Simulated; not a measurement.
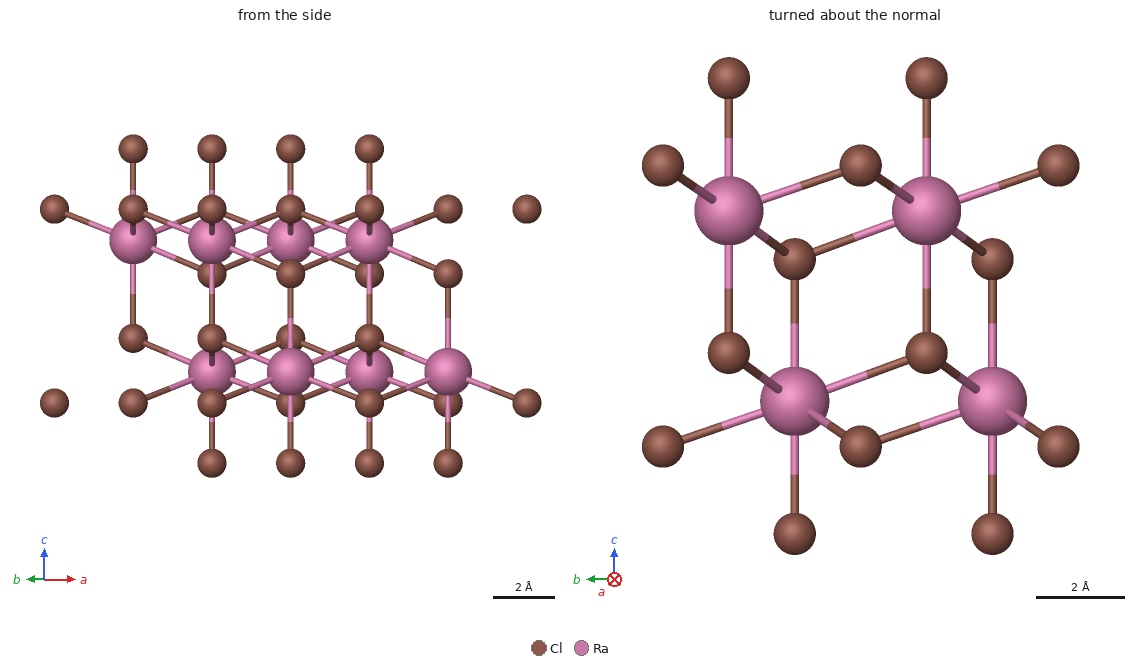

A ball-and-stick picture of a periodic slab, seen from the side and turned about the normal. The surface normal points up in side views; the vacuum is left out. 2×2 cells are drawn in the plane, with atoms at the edges repeated.

The cell holds 2 Ra, 6 Cl. The slab was cut from bulk RaCl2 (Fm-3m).

### Which atoms form the outer planes?

The top face ends in Cl, the bottom face in Cl. The two faces are alike.

### What is the thickness of the slab?

About 10 Å from the lowest to the highest atom.

### How many atomic planes are there, and what do they hold from the top down?

Eight planes: Cl / Cl / Ra / Cl / Cl / Ra / Cl / Cl.

### Give the Miller indices of the face.

(1 1 1).

It goes back to a structure type filled with these elements by a generator (whether the compound takes this form wasn't checked); a slab was cut from it. The atoms were relaxed in a fixed cell with DFT PBEsol, scalar-relativistic, plane waves, PAW.

The PBEsol relaxation behind this (8 atoms in its input) needed 2 min of wall time on 2 threads of Arm Neoverse V1, with a peak memory of 2 GiB. The host was shared with other jobs. The program was a development build.
